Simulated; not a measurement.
**Density-of-states calculation, with input and output: YbAs**

- system: YbAs (Fm-3m, 2 atoms in the cell)
- method: DFT PBE, scalar-relativistic, plane waves, PAW, no spin polarisation

It belongs to a series of runs on one base structure; here: no spin, no U: the state that is screened. Figures and captions count atoms from 1; the log counts them from 0 in places.

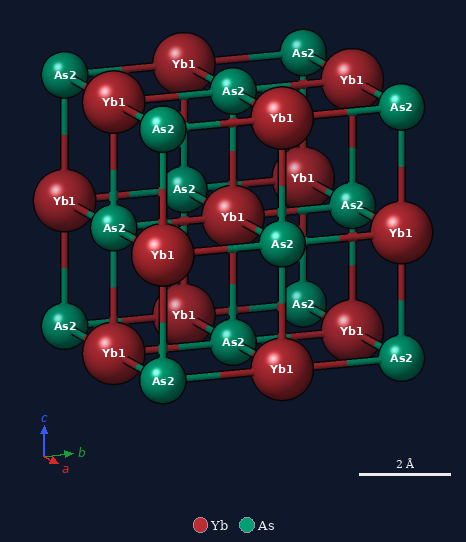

The input geometry (ball-and-stick view of the cell 4 times as large as that of the calculation, set on its symmetry axes, seen slightly off an axis; atoms are numbered from 1 in the order of the input). Near neighbours in the crystal (not all of them lie inside the picture): Yb has 6 As at 2.85 Å; As has 6 Yb at 2.85 Å.

Summary:

| quantity | value |
| --- | --- |
| outcome | converged |
| space group (tolerance 0.01 Å) | Fm-3m (225) |
| electrons treated | 39 |
| free energy | −18653.4067 eV |
| Fermi energy | 12.472 eV |
| gap on the k-point mesh | none (metallic) |
| pressure | 4.00 GPa |
| largest force (length of the vector) | under 0.001 eV/Å |
| hardware | 4 threads of Arm Neoverse N1, 24 GiB of memory available, shared host |
| wall time | 1.6 s (CPU time 3.2 s) |
| peak memory | 0.33 GiB |

Input file:
```yaml
crystal:
  lattice:
    - [0.0, 2.8490013943, 2.8490013943]
    - [2.8490013943, 0.0, 2.8490013943]
    - [2.8490013943, 2.8490013943, 0.0]
  atoms:
    - { symbol: Yb, position: [0.5, 0.5, 0.5] }
    - { symbol: As, position: [0.0, 0.0, 0.0] }
basis:
  ecutwfc: 420
  ecutrho_ratio: 4
kpoints:
  mp_grid: { grid: [4, 4, 4] }
hamiltonian:
  xc: pbe
scf:
  occupations: { method: gaussian, width: 0.05 }
  n_extra_bands: 19
output:
  forces: true
  stress: true
  eigenvalues: true
  populations: true
  hubbard: { sites: [{ species: Yb, l: f }] }
  dos: { projected: true, de: 0.02 }
  write_density: true
  write_potential: true
  elf: true
  volumetric_format: npy
```

Launched with:
```bash
dft run input.yaml --threads 4 --pin off --max-ram 6144MiB --backend cpu --events-out ev --progress --plain --runs-dir out
```

Output:
```
Yb: projections on atomic orbitals take those of the free atom [Kr 4d10] 4f14 5s2 5p6 5d0 6s2, of charge +0.00 (hamiltonian.pseudopotentials.projection_atoms); the dataset's partial waves leave at most 1.5e-4 of an orbital's norm unspanned inside its sphere
scf.n_extra_bands = 19 over 20 filled bands (N_el = 39.0): the run solves 39 bands
Engine: dft, aarch64-unknown-linux-gnu
Pseudopotentials: kind: paw
Pseudopotential: Yb, paw, valence charge 24, recommended cutoff 420 eV (normal), Yb.paw
Pseudopotential: As, paw, valence charge 15, recommended cutoff 420 eV (normal), As.paw
Functional definition: PBE
  parameter kappa = 0.804
  parameter beta = 0.06672455060314922
  exchange = pbe_x(kappa = kappa, mu = beta*pi^2/3)
  correlation = pbe_c(beta = beta)
Crystal: 2 atoms, lattice volume = 46.250 Å³
Basis set: ecut = 420 eV, 893 PW (Γ), exchange–correlation on 54×54×54 points (8 copies of the dense FFT grid, shifted against one another)
Bands: 39, of which v1, the nominal top of the filled ones, is band 20 counted from 1 (19 counted from 0)
Symmetry: 48 space group operations
Space group: Fm-3m (ITA 225), of the structure as read, at distance tolerance 3.6e-5 Å
k-points: 8 of 64
Non-local potential: Yb, projectors of the file, l = 0: 3, l = 1: 2, l = 2: 2, l = 3: 3
Non-local potential: As, projectors of the file, l = 0: 2, l = 1: 2, l = 2: 3, l = 3: 1
PAW form: soft (Blöchl's): semilocal exchange-correlation on the pseudo side does not see the compensation charge
PAW one-centre angular grid: Yb, 590 points (default); XC on 64 Gauss nodes
PAW one-centre angular grid: As, 590 points (default); XC on 64 Gauss nodes
Initial density: superposition of atomic densities (neutral atoms: chi_scale 0, normalization atom), corrected by the library's trained network
Initial wavefunctions: pseudopotential atomic-orbital guess
Functional: x = pbe(κ = 0.804, μ = 0.2195149727645171), c = pbe(β = 0.06672455060314922)
SCF iter   1: F=—  HF=-18653.417028 eV  |F-HF|=—  |Δ(HF+E_count)|=         —  Δρ=1.42e-2  dr2=8.60e-2  ethr=1.77e-3  ⟨swp⟩=5.8  Hψ=1467  notcnv=0  defer=45
preconditioner: auto → none  [insulator: Δε(μ)=0.176 eV  Ē_g=20.189 eV  σ=0.050 eV  W_gap=0.69  n_scr=14 (ndim 8)  ℏωp=28.4 eV  f_vac=0.000  D(μ)=5.01/eV (n_scr^D=64)  ε∞_Penn≈3.0]
SCF iter   2: F=—  HF=-18653.408497 eV  |F-HF|=—  |Δ(HF+E_count)|=   8.53e-3  Δρ=5.87e-3  dr2=1.58e-2  ethr=2.21e-4  ⟨swp⟩=2.0  Hψ=506  notcnv=0  defer=89
SCF iter   3: F=—  HF=-18653.406792 eV  |F-HF|=—  |Δ(HF+E_count)|=   1.70e-3  Δρ=1.06e-3  dr2=3.99e-4  ethr=4.06e-5  ⟨swp⟩=1.4  Hψ=225  notcnv=0  defer=89
SCF iter   4: F=—  HF=-18653.406740 eV  |F-HF|=—  |Δ(HF+E_count)|=   5.20e-5  Δρ=1.17e-4  dr2=4.29e-6  ethr=1.02e-6  ⟨swp⟩=2.0  Hψ=356  notcnv=0  defer=89
SCF iter   5: F=—  HF=-18653.406746 eV  |F-HF|=—  |Δ(HF+E_count)|=   5.52e-6  Δρ=3.82e-5  dr2=7.67e-7  ethr=1.10e-8  ⟨swp⟩=2.6  Hψ=369  notcnv=0  defer=89
SCF iter   6: F=-18653.406745 eV  HF=-18653.406745 eV  |F-HF|=1.66e-8  |Δ(HF+E_count)|=   1.13e-6  Δρ=6.62e-6  dr2=1.18e-8  ethr=2.56e-10  ⟨swp⟩=14.8  Hψ=2683  notcnv=0
SCF 1 converged in 6 iterations: F = -18653.406745 eV  dr2 = 1.18e-8
  greatest PAW one-centre occupation: 0.999 electrons in one spin orbital (limit 2), on the As atom at site 1 (counted from 0), in its partial waves of l = 2
SCF converged after 6 iterations
Free energy (F): -18653.406745 eV
Harris-Foulkes:  -18653.406745 eV  (|F-HF|=1.66e-8)
Internal energy: -18653.400433 eV  (E = F + TS)
E sigma→0 (E₀):  -18653.403589 eV
Entropy (-TS):   -0.006312 eV (-3.156 meV/atom)
Fermi energy:    12.471751 eV
--- Per-component energies (eV) ---
  E_band       = -131.810789
  E_kinetic    = 468.439127
  E_local      = -7310.845857  (includes V_loc(G=0)·N_el)
  E_nonlocal   = -139.896117
  E_hartree    = 3386.991118
  E_xc         = -248.060355
  E_vxc        = -289.947617  (∫ρ·V_xc dr)
  E_paw        = -9178.195074  (= ΣΔE_a)
  E_vpaw       = 366.449779  (= ΣTr[D̂ρ^β])
  E_aug_tail   = 0.000011  (compensation charges beyond the density's cutoff)
  E_ewald      = -5631.833285
  E_smearing   = -0.006312  (= −TS)
  E_closure    = -0.000000  (closes the sum)
  Σ components = -18653.406745   (vs F -18653.406745, Δ=0.00e0)
--- Forces (eV/Å), atoms counted from 1 ---
  atom   1  Yb     0.00000000    -0.00000000     0.00000000
  atom   2  As    -0.00000000    -0.00000000    -0.00000000
  max |Σ_I F_I| component: 1.29e-28 eV/Å
--- Stress (GPa, compression-positive) ---
        3.999439      -0.000000       0.000000
       -0.000000       3.999439      -0.000000
        0.000000      -0.000000       3.999439
  P = ⅓ Tr σ = 3.9994 GPa (39.994 kbar)
--- Band table (eV; the first three rows and the last of 8) ---
  k-point 0: bands = ["-38.5744", "-21.7220", "-21.7220", "-21.7078", "-21.7078", "-21.7078", "-10.7632", "-10.7632", "-10.7632", "1.5565", "11.7345", "11.7345", "11.7345", "12.1279", "12.1564", "12.1564", "12.1564", "13.9559", "13.9559", "13.9559", "15.2575", "15.2575", "15.2575", "16.2879", "16.2879", "16.6773", "21.3114", "28.4870", "28.4870", "28.4870", "28.5586", "28.5586", "28.5586", "32.9539", "32.9539", "34.1785", "38.5301", "38.5301", "38.5301"]
  k-point 1: bands = ["-38.5718", "-21.7226", "-21.7226", "-21.7076", "-21.7073", "-21.7073", "-10.8647", "-10.7689", "-10.7689", "2.2663", "10.2036", "11.5759", "11.5759", "12.1194", "12.1194", "12.1195", "12.1578", "12.2321", "12.4890", "12.4890", "15.7775", "16.3910", "16.3910", "19.0346", "19.0346", "19.7444", "22.8111", "24.6705", "24.6705", "24.7429", "28.8546", "28.8546", "31.0792", "34.1302", "34.1302", "34.8160", "34.9937", "34.9937", "39.3511"]
  k-point 2: bands = ["-38.5691", "-21.7232", "-21.7232", "-21.7075", "-21.7068", "-21.7068", "-10.9625", "-10.7745", "-10.7745", "3.2181", "8.2909", "11.1683", "11.1683", "12.0460", "12.0716", "12.0716", "12.1016", "12.1016", "12.1592", "12.1917", "17.1102", "18.1929", "18.2592", "18.2592", "20.7925", "20.7925", "22.8438", "22.8438", "24.9149", "26.6114", "26.6114", "28.4738", "29.0642", "33.5093", "33.5093", "33.9606", "35.5567", "36.1799", "36.1799"]
  k-point 7: bands = ["-38.5675", "-21.7224", "-21.7212", "-21.7072", "-21.7072", "-21.7060", "-10.8747", "-10.8747", "-10.8306", "3.0232", "10.4491", "10.5194", "10.5194", "12.0662", "12.0662", "12.0944", "12.1082", "12.1082", "12.2022", "12.2403", "16.7167", "16.7167", "17.2596", "19.3313", "19.4061", "22.6158", "23.4876", "23.8619", "23.8619", "27.3832", "27.7659", "27.7659", "32.2228", "32.5073", "34.1240", "34.1240", "35.4060", "35.4060", "35.7373"]
--- Löwdin populations: 2 sites ---
  site symbol       q [e]
     0     Yb     23.9580
     1     As     15.0095
  spilling = 0.000832 (of n_electrons = 39.000000)
--- Occupation matrices: 1 shell (Löwdin-built; ε = 2.00e-2, provisional) ---
  Yb0 f_4F: site group Oh (m-3m)
  Yb0 f_4F -      Tr n = 6.7967  λ = 0.946 0.946 0.946 0.987 0.987 0.987 0.998  [3× z3 0.33 (T1u 1.00) T1u(1.00) | 4× z(x2-y2) 0.25 (T2u 0.75) T2u(0.75)]
  Tr n, λ and their labels are of the run-group-symmetrised matrices; stabiliser: 96 of 96 elements of G0×{1,Θ} (closed), max defect 5.3e-15 at τ = 4.2e-3
```

File populations.tsv:
```
# site	symbol	l	j	q
# orbitals = lowdin
# n_electrons = 39.000000
# spilling = 0.000832
# projection_atom_Yb: [Kr 4d10] 4f14 5s2 5p6 5d0 6s2
0	Yb	0_5S	-	1.959801
0	Yb	0_6S	-	0.370337
0	Yb	1_5P	-	5.979699
0	Yb	2_5D	-	2.054874
0	Yb	3_4F	-	13.593305
1	As	0_4S	-	1.413338
1	As	1_4P	-	3.600240
1	As	2_3D	-	9.995961
```

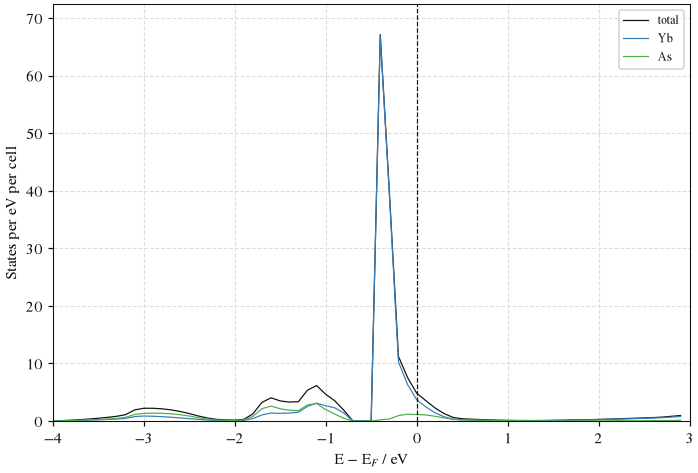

Density of states (projected on Löwdin-orthogonalised atomic shells), with energies from the Fermi level. There are states at the Fermi level: a metal at this level of theory.

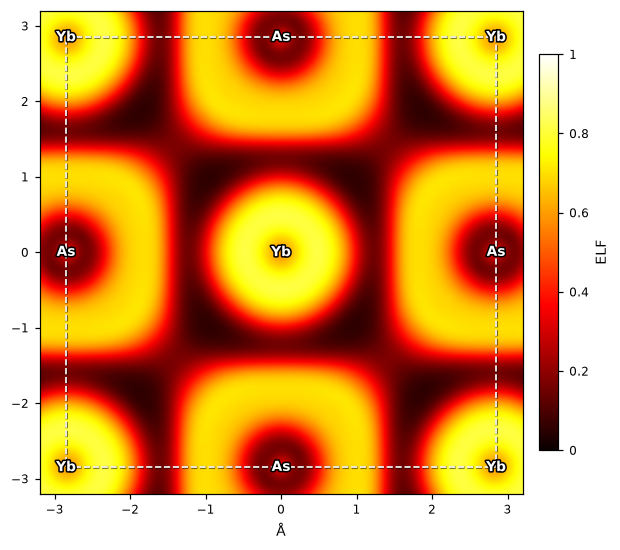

ELF on the (001) plane of the conventional cell. Yb–As (2.85 Å): the ELF is about 0.30 at the midpoint (a polar contact without a shared pair, in a metal). The strong features right at Yb lie inside the PAW spheres (semicore, d or f shells) and say nothing about bonding. Core electrons are frozen (PAW), so the fields are smoothed inside the atomic spheres.

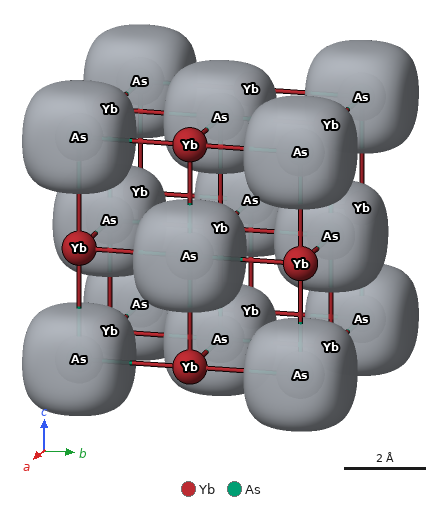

Isosurface of the ELF at 0.5 (grey), seen slightly off an axis. Core shells and regions of very low density are left out. Sticks mark near contacts. The outline is the cell set on symmetry axes. Along the contacts the grid gives the following. Yb–As (2.85 Å): the ELF is about 0.30 at the midpoint (no shared pair; the contact is polar).
